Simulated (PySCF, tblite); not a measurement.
# C5H14BBrN2: geometry, infrared bands and NMR shifts

Aim: predict the infrared bands and NMR shifts of C5H14BBrN2 (`CCC(C)(C)NB(N)Br`).

Programs: tblite 0.8.0 and PySCF 2.14.0, with density-fitted response routines of our own. Each step states its level of theory. These are calculated values for one molecule in the gas phase, unless marked as measured. Atoms are numbered from 0 throughout.

## 1. The molecule as given

23 atoms, charge 0, multiplicity 1; geometry from: force field or distance geometry start.

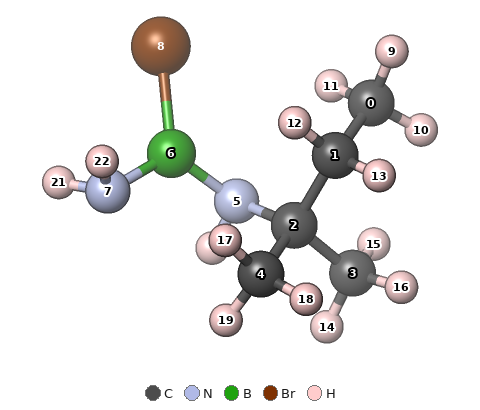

As it starts; carbon dark grey, nitrogen light blue, boron green, bromine brown, hydrogen pink, atoms numbered.

## 2. Relaxing the molecule with GFN2-xTB

Job settings and geometry (Å):

```
{"job": {"kind": "relax", "xc": "GFN2-xTB", "basis": "xTB"}, "charge": 0, "multiplicity": 1}
C     -2.022700     1.224500     0.405400
C     -1.263100     0.326400    -0.568100
C     -0.177000    -0.581700     0.133600
C     -0.881200    -1.530900     1.113500
C      0.510500    -1.447100    -0.939700
N      0.789600     0.234700     0.890000
B      1.626500     1.235500     0.064600
N      2.814200     0.752000    -0.754400
Br     1.363600     3.193600     0.343100
H     -2.664600     1.931400    -0.172300
H     -2.706800     0.626100     1.052300
H     -1.344000     1.816000     1.042300
H     -0.780100     0.966500    -1.315400
H     -1.987300    -0.316700    -1.102500
H     -0.159000    -2.275600     1.516800
H     -1.288300    -0.981300     2.005800
H     -1.711100    -2.084400     0.633400
H      0.899300    -0.827000    -1.778500
H     -0.205300    -2.168200    -1.383300
H      1.362500    -2.012600    -0.498300
H      1.466900    -0.387400     1.390100
H      3.663600     1.195100    -0.358500
H      2.689200     1.138000    -1.709600
```

Started as:

```
OMP_NUM_THREADS=1 python probes_run.py task.json out
```

One launch serves the whole session: the jobs run in the order shown.

The log of the run:

```text
step      E/eV     max force
  0    -790.40389    2.305
  1    -790.68563    1.453
  2    -790.84552    0.962
  3    -790.87799    0.609
  4    -790.90671    0.311
  5    -790.91425    0.307
  6    -790.93088    0.356
  7    -790.93762    0.319
  8    -790.94690    0.197
  9    -790.95217    0.209
 10    -790.95846    0.280
 11    -790.96537    0.359
 12    -790.97488    0.314
 13    -790.98615    0.274
 14    -790.99978    0.283
 15    -791.01561    0.443
 16    -791.03518    0.596
 17    -791.06003    0.523
 18    -791.08977    0.402
 19    -791.12680    0.535
 20    -791.17413    1.031
 21    -791.13609    2.096
 22    -791.25955    0.893
 23    -791.32288    0.833
 24    -791.47538    0.886
 25    -791.54512    1.153
 26    -791.62594    0.953
 27    -791.70745    1.265
 28    -791.76461    0.710
 29    -791.81363    0.791
 30    -791.88309    0.933
 31    -791.91611    0.463
 32    -791.94512    0.993
 33    -791.97438    0.444
 34    -792.00524    0.319
 35    -792.02740    0.379
 36    -792.04028    0.291
 37    -792.05673    0.375
 38    -792.06387    0.321
 39    -792.06941    0.232
 40    -792.07336    0.199
 41    -792.07754    0.217
 42    -792.08084    0.172
 43    -792.08415    0.114
 44    -792.08728    0.112
 45    -792.09144    0.126
 46    -792.09684    0.177
 47    -792.10272    0.198
 48    -792.10782    0.174
 49    -792.11259    0.154
 50    -792.11840    0.209
 51    -792.12603    0.257
 52    -792.13375    0.261
 53    -792.13959    0.169
 54    -792.14427    0.164
 55    -792.14861    0.139
 56    -792.15214    0.151
 57    -792.15461    0.110
 58    -792.15651    0.120
 59    -792.15851    0.120
 60    -792.16119    0.134
 61    -792.16335    0.115
 62    -792.16522    0.092
 63    -792.16676    0.083
 64    -792.16875    0.096
 65    -792.17136    0.131
 66    -792.17445    0.111
 67    -792.17771    0.129
 68    -792.18088    0.111
 69    -792.18350    0.093
 70    -792.18522    0.083
 71    -792.18624    0.108
 72    -792.18713    0.074
 73    -792.18806    0.063
 74    -792.18949    0.068
 75    -792.19026    0.063
 76    -792.19127    0.065
 77    -792.19221    0.071
 78    -792.19347    0.068
 79    -792.19474    0.076
 80    -792.19592    0.059
 81    -792.19706    0.074
 82    -792.19844    0.083
 83    -792.20008    0.077
 84    -792.20152    0.083
 85    -792.20266    0.070
 86    -792.20354    0.054
 87    -792.20444    0.051
 88    -792.20537    0.071
 89    -792.20705    0.085
 90    -792.20889    0.083
 91    -792.21076    0.081
 92    -792.21228    0.085
 93    -792.21385    0.097
 94    -792.21567    0.094
 95    -792.21878    0.101
 96    -792.22364    0.128
 97    -792.22598    0.116
 98    -792.22868    0.131
 99    -792.23139    0.161
100    -792.23552    0.111
101    -792.24159    0.144
102    -792.24506    0.137
103    -792.24856    0.107
104    -792.24882    0.375
105    -792.25356    0.201
106    -792.25558    0.290
107    -792.25980    0.098
108    -792.26229    0.239
109    -792.26550    0.249
110    -792.26951    0.126
111    -792.27041    0.291
112    -792.27646    0.265
113    -792.28007    0.204
114    -792.28539    0.154
115    -792.29082    0.220
116    -792.29814    0.233
117    -792.30274    0.210
118    -792.30966    0.183
119    -792.31505    0.198
120    -792.31803    0.134
121    -792.32203    0.126
122    -792.32495    0.168
123    -792.32743    0.128
124    -792.33003    0.135
125    -792.33193    0.094
126    -792.33471    0.092
127    -792.33720    0.125
128    -792.33960    0.135
129    -792.34217    0.120
130    -792.34516    0.159
131    -792.34824    0.128
132    -792.35046    0.103
133    -792.35184    0.103
134    -792.35273    0.099
135    -792.35360    0.061
136    -792.35441    0.057
137    -792.35537    0.064
138    -792.35600    0.055
139    -792.35662    0.050
140    -792.35722    0.053
141    -792.35773    0.054
142    -792.35820    0.054
143    -792.35862    0.054
144    -792.35903    0.041
145    -792.35943    0.030
146    -792.35970    0.031
147    -792.35987    0.027
148    -792.35999    0.026
149    -792.36009    0.018
150    -792.36017    0.019
151    -792.36024    0.015
152    -792.36028    0.019
153    -792.36032    0.021
154    -792.36035    0.019
155    -792.36038    0.015
156    -792.36042    0.014
157    -792.36046    0.012
158    -792.36049    0.016
159    -792.36054    0.017
160    -792.36059    0.016
161    -792.36065    0.019
162    -792.36070    0.018
163    -792.36073    0.020
164    -792.36077    0.021
165    -792.36079    0.017
166    -792.36082    0.011
167    -792.36084    0.010
168    -792.36086    0.010
169    -792.36088    0.010
170    -792.36090    0.009
```

The steps of the relaxation: (not every step is listed)

| step | energy from step 0 (eV) | largest force (eV/Å) |
| --- | --- | --- |
| 0 | 0.0000 | 2.3046 |
| 1 | -0.2817 | 1.4531 |
| 2 | -0.4416 | 0.9622 |
| 3 | -0.4741 | 0.6090 |
| 4 | -0.5028 | 0.3113 |
| 5 | -0.5104 | 0.3070 |
| 6 | -0.5270 | 0.3565 |
| 7 | -0.5337 | 0.3194 |
| 8 | -0.5430 | 0.1968 |
| 23 | -0.9190 | 0.8335 |
| 38 | -1.6600 | 0.3214 |
| 53 | -1.7357 | 0.1689 |
| 68 | -1.7770 | 0.1115 |
| 83 | -1.7962 | 0.0774 |
| 98 | -1.8248 | 0.1312 |
| 113 | -1.8762 | 0.2041 |
| 128 | -1.9357 | 0.1353 |
| 143 | -1.9547 | 0.0544 |
| 158 | -1.9566 | 0.0156 |
| 165 | -1.9569 | 0.0173 |
| 166 | -1.9569 | 0.0110 |
| 167 | -1.9570 | 0.0105 |
| 168 | -1.9570 | 0.0100 |
| 169 | -1.9570 | 0.0103 |
| 170 | -1.9570 | 0.0092 |

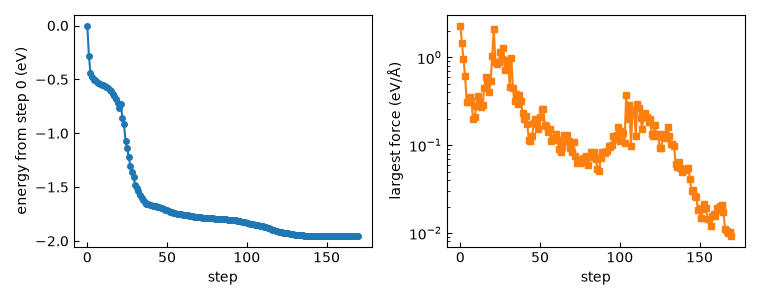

Energy and force, step by step.

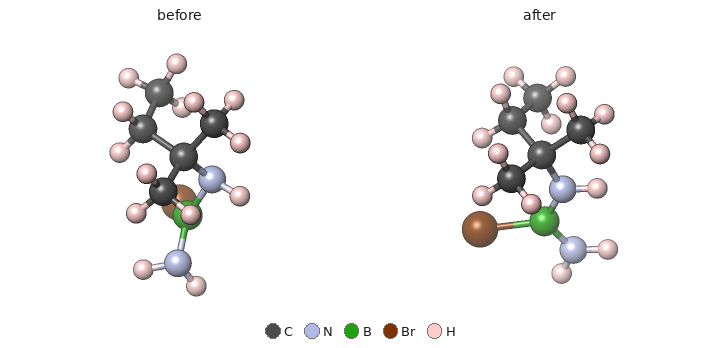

Before and after, at one scale.

Distances of close pairs at the start and the end, largest changes first:

```
  bond  before (Å)  after (Å)  change (Å)
 N5–B6       1.544      1.398      -0.146
 B6–N7       1.522      1.404      -0.118
B6–Br8       1.995      1.909      -0.086
N5–H20       1.047      1.008      -0.039
C3–H15       1.124      1.088      -0.036
 C1–C2       1.580      1.544      -0.036
N7–H22       1.038      1.004      -0.034
N7–H21       1.037      1.005      -0.032
```

The end geometry stands in the next job.

## 3. Harmonic vibrations with GFN2-xTB

Job settings and geometry (Å):

```
{"job": {"kind": "ir", "xc": "GFN2-xTB", "basis": "xTB"}, "charge": 0, "multiplicity": 1}
C     -1.701263     1.308976     0.680337
C     -1.412811     0.312289    -0.437180
C     -0.261299    -0.668739    -0.129884
C     -0.654694    -1.609040     1.013543
C      0.027492    -1.515396    -1.378038
N      0.947033     0.047835     0.285082
B      1.738671     1.018073    -0.335885
N      2.854152     1.558213     0.323398
Br     1.397000     1.695820    -2.088029
H     -2.459678     2.016510     0.353478
H     -2.066492     0.810754     1.575459
H     -0.803285     1.867556     0.937991
H     -1.172848     0.865501    -1.345356
H     -2.310100    -0.274521    -0.640790
H      0.129084    -2.346138     1.180880
H     -0.812635    -1.056130     1.936928
H     -1.571848    -2.137319     0.766620
H      0.272414    -0.888014    -2.229804
H     -0.845669    -2.110487    -1.633243
H      0.863340    -2.186496    -1.189731
H      1.237042    -0.217392     1.213642
H      3.450657     2.252544    -0.091578
H      3.150982     1.282588     1.242238
```

The log of the run:

```text
mode    cm-1     km/mol
  1      38.8      2.90
  2      63.9      1.61
  3     111.1      0.73
  4     126.8      2.02
  5     194.1      0.55
  6     206.3      0.41
  7     222.5      0.23
  8     264.3      0.58
  9     270.4      0.01
 10     295.1      1.40
 11     340.7      0.10
 12     373.4      0.96
 13     388.3      2.06
 14     407.0     18.79
 15     451.3     19.70
 16     460.3     78.50
 17     505.8     20.62
 18     525.3      9.72
 19     539.7      4.68
 20     546.2    151.06
 21     754.9      0.49
 22     814.4      7.08
 23     849.4     19.04
 24     942.9     10.07
 25     953.7      1.17
 26     988.0     37.29
 27    1006.3      0.68
 28    1039.0     16.54
 29    1061.6      2.15
 30    1099.2      3.72
 31    1172.4     62.82
 32    1188.6     44.28
 33    1218.4     72.70
 34    1230.2     14.07
 35    1278.2     32.90
 36    1328.9     30.68
 37    1342.9      6.19
 38    1402.3      4.70
 39    1414.3      9.51
 40    1418.1     33.06
 41    1451.1    441.14
 42    1483.0      3.97
 43    1490.1      0.91
 44    1495.3     15.98
 45    1502.3      1.83
 46    1503.0      1.79
 47    1508.1      2.88
 48    1515.3      0.87
 49    1537.6    207.91
 50    2983.5     28.11
 51    3008.8      9.05
 52    3017.8     18.86
 53    3025.3     39.22
 54    3027.0     51.91
 55    3029.0     12.41
 56    3034.3     55.99
 57    3038.8     18.00
 58    3040.3     31.45
 59    3046.3     55.42
 60    3060.9     24.53
 61    3456.9      5.21
 62    3513.2      8.01
 63    3550.1      7.39
```

The strongest bands and the atoms that carry them (share of the mass-weighted mode):

```
cm⁻¹  km/mol                               atoms
 460    78.5         H22 58 %, H21 20 %, N7 13 %
 546   151.1          H20 33 %, N5 30 %, B6 11 %
1172    62.8  B6 29 %, N7 13 %, N5 12 %, C2 10 %
1218    72.7                    C2 21 %, B6 15 %
1451   441.1          B6 36 %, N5 31 %, H20 16 %
1538   207.9         H21 40 %, H22 39 %, N7 16 %
3034    56.0         H10 31 %, H15 27 %, H9 18 %
3046    55.4                  H16 76 %, H18 14 %
```

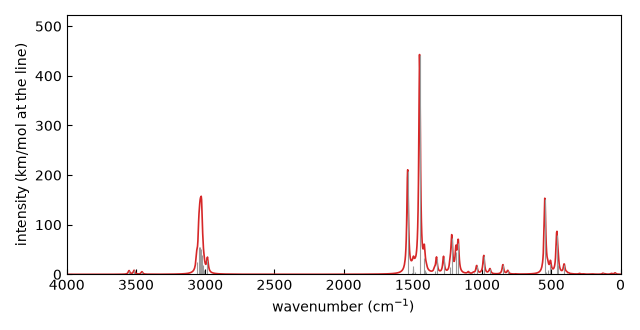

The infrared spectrum from these modes, unscaled. Lines are broadened to a width of 14 cm⁻¹ (Lorentzian).

## 4. NMR shieldings: PBE0/pcSseg-1

Settings changed since step 3:

```diff
@@ -1,2 +1,2 @@
-{"job": {"kind": "ir", "xc": "GFN2-xTB", "basis": "xTB"}, "charge": 0, "multiplicity": 1}
+{"job": {"kind": "nmr", "xc": "PBE0", "basis": "pcSseg-1"}, "charge": 0, "multiplicity": 1}
 C     -1.701263     1.308976     0.680337
```

With the program's defaults for keys left out, this is: GIAO PBE0/pcSseg-1 NMR shielding, non-relativistic, gas phase.

The log of the run:

```text
coarse grid: 83264 points
cycle   1  E = -2906.4962614388  dE = -2.456e-01  |g| = 8.925e-01  |ddm| = 4.167e+00
cycle   2  E = -2906.4806710002  dE =  1.559e-02  |g| = 7.467e-01  |ddm| = 9.856e-01
cycle   3  E = -2906.5822289030  dE = -1.016e-01  |g| = 1.685e-01  |ddm| = 6.462e-01
cycle   4  E = -2906.5882930726  dE = -6.064e-03  |g| = 4.077e-02  |ddm| = 1.702e-01
cycle   5  E = -2906.5886549836  dE = -3.619e-04  |g| = 1.093e-02  |ddm| = 4.257e-02
cycle   6  E = -2906.5886785664  dE = -2.358e-05  |g| = 2.446e-03  |ddm| = 9.064e-03
cycle   7  E = -2906.5886796406  dE = -1.074e-06  |g| = 9.779e-04  |ddm| = 2.258e-03
final grid: 177520 points
cycle   8  E = -2906.5887333794  dE =  4.758e-08  |g| = 1.465e-03  |ddm| = 3.813e-03
cycle   9  E = -2906.5887327240  dE =  6.554e-07  |g| = 2.288e-03  |ddm| = 2.608e-03
cycle  10  E = -2906.5887338391  dE = -1.115e-06  |g| = 1.199e-04  |ddm| = 1.608e-03
cycle  11  E = -2906.5887338422  dE = -3.165e-09  |g| = 1.368e-05  |ddm| = 1.018e-04
cycle  12  E = -2906.5887338423  dE = -2.092e-11  |g| = 6.163e-06  |ddm| = 2.013e-05
converged SCF energy = -2906.5887338423

GIAO shielding tensors (ppm)
atom      isotropic    diamagn.    paramagn.     s11        s22        s33       span
  0 C      176.998     247.333     -70.336    169.354    174.019    187.620     18.266
  1 C      151.367     248.566     -97.199    136.642    146.543    170.915     34.273
  2 C      133.684     239.994    -106.310    114.763    131.398    154.891     40.128
  3 C      155.325     249.460     -94.135    125.797    151.228    188.950     63.153
  4 C      153.925     246.869     -92.944    133.209    143.758    184.810     51.601
  5 N      161.429     324.264    -162.835    108.495    159.325    216.467    107.972
  6 B       75.830     193.312    -117.483     52.587     77.000     97.902     45.314
  7 N      195.879     315.417    -119.538    151.140    184.783    251.715    100.575
  8 Br    2597.060    3126.862    -529.802   2353.129   2620.813   2817.238    464.109
  9 H       30.776      28.820       1.956     26.091     27.490     38.747     12.656
 10 H       30.923      30.902       0.021     25.619     29.561     37.590     11.972
 11 H       30.377      31.460      -1.084     25.281     31.576     34.273      8.992
 12 H       28.940      33.075      -4.135     24.025     28.947     33.849      9.823
 13 H       30.657      33.042      -2.385     26.222     29.465     36.284     10.062
 14 H       30.677      31.745      -1.068     27.133     28.387     36.510      9.377
 15 H       30.414      32.566      -2.152     26.017     29.440     35.784      9.767
 16 H       30.974      31.641      -0.667     26.997     27.932     37.994     10.998
 17 H       29.079      31.293      -2.214     22.621     30.917     33.700     11.080
 18 H       30.790      31.225      -0.435     26.804     28.127     37.440     10.636
 19 H       30.615      30.940      -0.325     27.379     28.016     36.449      9.070
 20 H       29.325      36.968      -7.643     21.594     31.496     34.885     13.291
 21 H       29.154      29.333      -0.179     21.797     27.623     38.042     16.245
 22 H       29.531      31.205      -1.675     22.526     26.649     39.416     16.890
```

It took 2 min on 1 thread of Arm Neoverse N1, shared host; peak memory 1.1 GiB.

Shifts follow as δ = σ(reference) − σ, with reference shieldings (ppm) from runs at the same level and on the same kind of geometry: 1H TMS 31.72, 13C TMS 186.9, 15N NH3 267.7, 11B BF3·OEt2 100.1, 79Br HBr 2622. The references are single molecules in the gas phase, so shifts against H2O, NH3, PH3, H3PO4 or CFCl3 are not on the usual liquid scales and can be off by tens of ppm. Atoms listed in one row are averaged.

```csv
atoms,environment,σ (ppm),δ (ppm),δ scaled to CDCl3
C2,fully substituted sp3 carbon bonded to N,133.7,53.2,50.0
C1,sp3 CH2,151.4,35.6,32.8
"C3, C4",methyl carbon,154.6,32.3,29.6
C0,methyl carbon,177.0,9.9,7.8
H20,"hydrogen on a nitrogen bonded to C, B",29.32,2.39,–
"H21, H22",hydrogen on a nitrogen bonded to B,29.34,2.37,–
"H12, H13",hydrogen on an sp3 CH2,29.80,1.92,1.91
"H14, H15, H16, H17, H18, H19",hydrogen on a methyl carbon,30.42,1.29,1.32
"H9, H10, H11",hydrogen on a methyl carbon,30.69,1.02,1.07
N5,"nitrogen bonded to C, B, H",161.4,106.3,–
N7,"nitrogen bonded to B, 2 H",195.9,71.8,–
B6,"boron bonded to Br, 2 N",75.8,24.2,–
Br8,bromine bonded to B,2597,25,–
```

The scaled column applies a straight-line fit of computed shieldings to shifts measured in CDCl3, with any fitted terms for Cl, Br or S neighbours (root-mean-square error 0.16 ppm for H, 1.9 ppm for C).

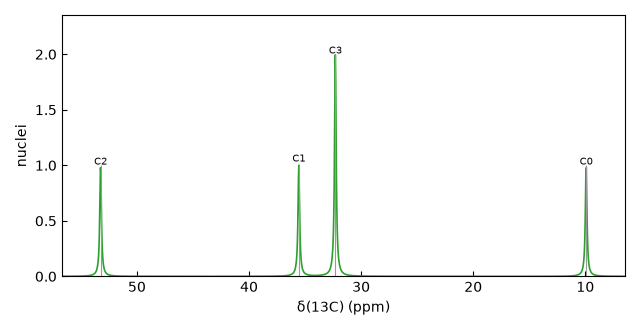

13C lines at the computed shifts, without couplings. Lines are broadened to a width of 0.17 ppm (Lorentzian).

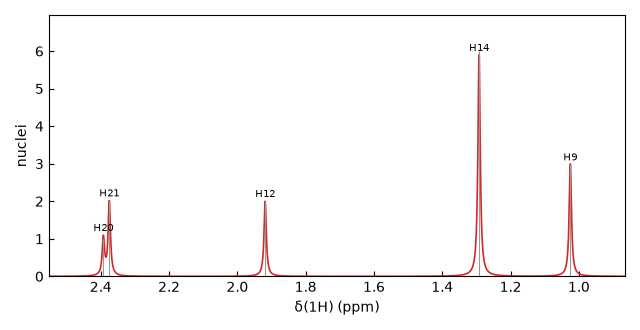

1H lines at the computed shifts, without couplings. Lines are broadened to a width of 0.01 ppm (Lorentzian).

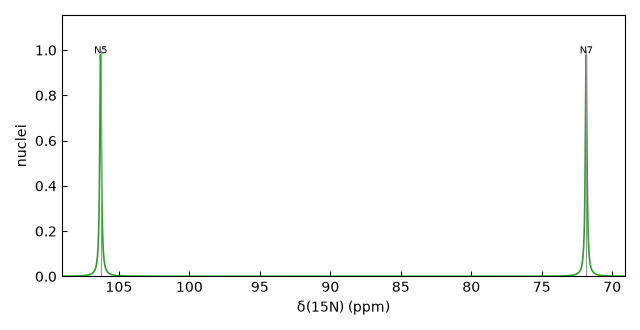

15N lines at the computed shifts, without couplings. Lines are broadened to a width of 0.14 ppm (Lorentzian).

The run also stored atomic charges by several schemes (e):

| atoms | Mulliken | IAO | Hirshfeld | ESP fit |
| --- | --- | --- | --- | --- |
| C0 | -0.25 | -0.42 | -0.12 | -0.41 |
| C1 | -0.17 | -0.26 | -0.08 | 0.09 |
| C2 | -0.35 | 0.16 | 0.08 | 0.42 |
| C3, C4 | -0.16 | -0.42 | -0.13 | -0.59 |
| N5 | -0.47 | -0.43 | -0.18 | -0.46 |
| B6 | 0.54 | 0.18 | 0.16 | 0.30 |
| N7 | -0.47 | -0.59 | -0.27 | -0.90 |
| Br8 | -0.32 | -0.10 | -0.07 | -0.15 |

ESP fit charges:

C0 -0.41; C1 0.09; C2 0.42; C3 -0.57; C4 -0.61; N5 -0.46; B6 0.30; N7 -0.90; Br8 -0.15; H9 0.11; H10 0.09; H11 0.11; H12 0.00; H13 0.01; H14 0.14; H15 0.13; H16 0.17; H17 0.15; H18 0.14; H19 0.17; H20 0.30; H21 0.37; H22 0.38

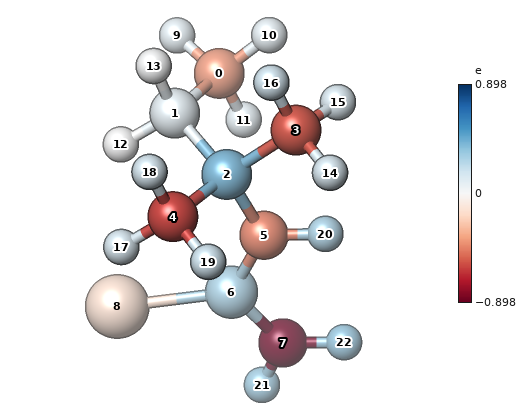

ESP fit charges, as colours on the atoms.

Mayer bond orders: C0–C1 1.06, C1–C2 0.99, C2–C3 1.02, C2–C4 1.04, C2–N5 0.89, N5–B6 1.21, B6–N7 1.25, B6–Br8 0.93.

## 5. Outcome

| quantity | value |
| --- | --- |
| strongest single infrared mode (GFN2-xTB) | 1451 cm⁻¹, 441 km/mol |
| zero-point energy (GFN2-xTB) | 123.2 kcal/mol |
| 13C shifts against TMS (PBE0/pcSseg-1, means over atoms taken as alike) | 53.2, 35.6, 32.3, 9.9 ppm |
| 1H shifts against TMS (PBE0/pcSseg-1, means over atoms taken as alike) | 2.39, 2.37, 1.92, 1.29, 1.02 ppm |
| 15N shifts against NH3 (PBE0/pcSseg-1) | 106.3, 71.8 ppm |
| 11B shifts against BF3·OEt2 (PBE0/pcSseg-1) | 24.2 ppm |
| 79Br shifts against HBr (PBE0/pcSseg-1) | 25 ppm |

**Reading.** Relaxing lowered the energy by 1.957 eV in 170 steps; the close pair that moved most is N5–B6, from 1.544 to 1.398 Å. No mode is imaginary among the 63: a minimum at this level. The strongest single mode, at 1451 cm⁻¹, is carried by B6, N5, H20. GFN2-xTB is a fitted tight-binding method: band positions and strengths are rough. Its intensities can rank the bands wrongly. At PBE0/pcSseg-1: The largest span, 464 ppm, is at Br8, where the paramagnetic term is -530 ppm. Spin-orbit coupling is left out, which matters for shieldings and couplings at and beside the heavy atoms.
